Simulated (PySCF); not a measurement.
AlAs (triplet)

```csv
atom,x (Å),y (Å),z (Å)
Al,0.0000,0.0000,-1.8667
As,0.0000,0.0000,0.6723
```

Computed with PBE0/cc-pVTZ(-PP), non-relativistic Hamiltonian with scalar-relativistic core potentials where named, at a bond length of 2.539 Å in PySCF.

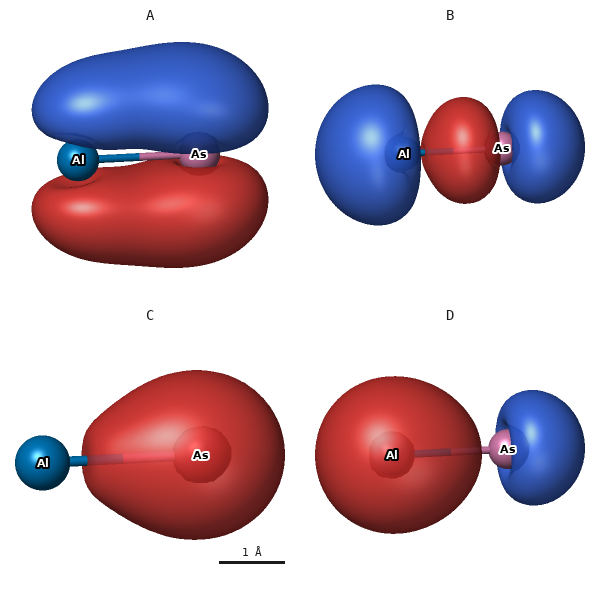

Figure 1. Four frontier β-spin orbitals, each drawn at the value that holds 80 % of its norm (red and blue are the two phases), in no order; of a degenerate pair one member is drawn.

Name the orbitals and rank them from lowest to highest energy.

Orbital C: σ, occupied in this spin, −14.75 eV; mainly on As (90 %).
Orbital D: σ, occupied in this spin, −8.88 eV; shared between the atoms (Al 70 %, As 30 %).
Orbital B: σ, occupied in this spin, −5.37 eV; shared between the atoms (Al 55 %, As 45 %).
Orbital A: π, empty in this spin, −3.32 eV; bonding, with no node between the atoms.

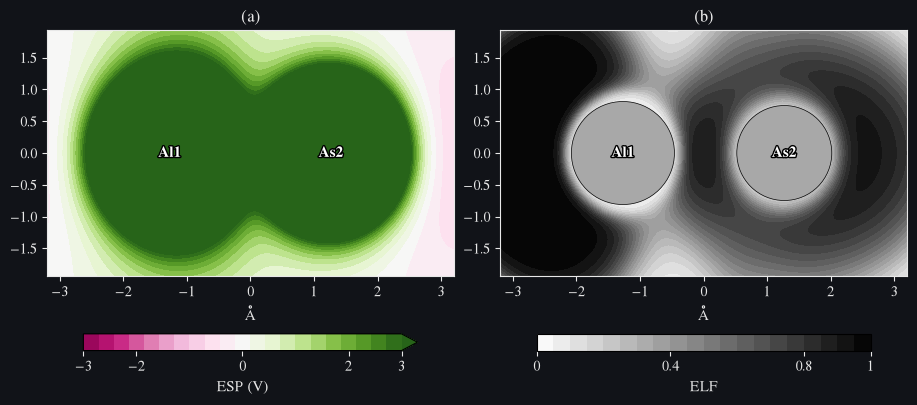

Figure 2. (a) molecular electrostatic potential; (b) ELF on a plane that holds the molecular axis. Grey discs cover the atomic cores in the ELF map.

Interpret the plot.

Atoms in the plane: Al and As. Al–As (2.54 Å): the ELF peaks at about 0.90 between the atoms (a covalent bond). The ELF also peaks beside As2, away from the bonds: non-bonding electrons, paired or unpaired. In this plane, outside the dense part of the molecule, the potential is most negative (−0.7 V) near As2.

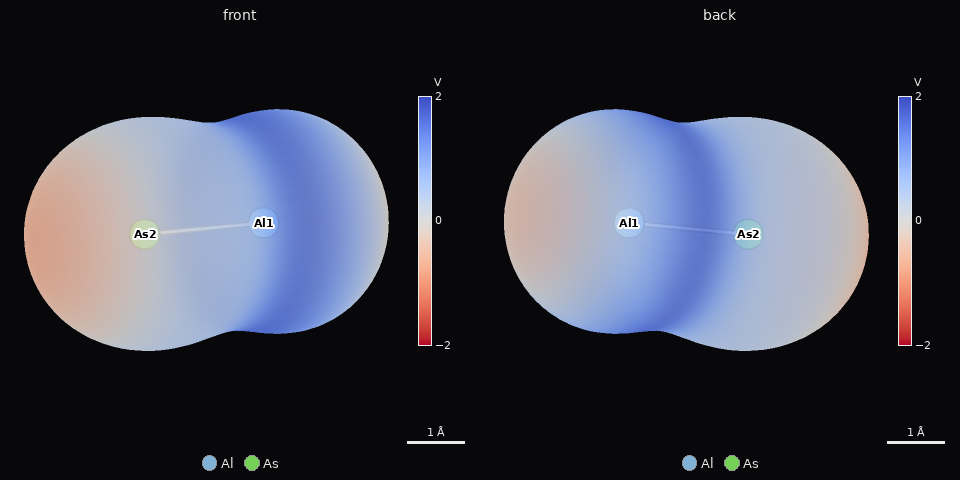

Figure 3. The electrostatic potential painted on the density surface at 0.002 e/bohr³, seen from the front and from behind; red is negative and blue positive.

Which sites attract a positive test charge, and which a negative one?

A positive charge is drawn to the negative regions and a negative charge to the positive ones. The most negative region (about −0.7 V) lies over As2, the most positive (about +1.6 V) over Al1.
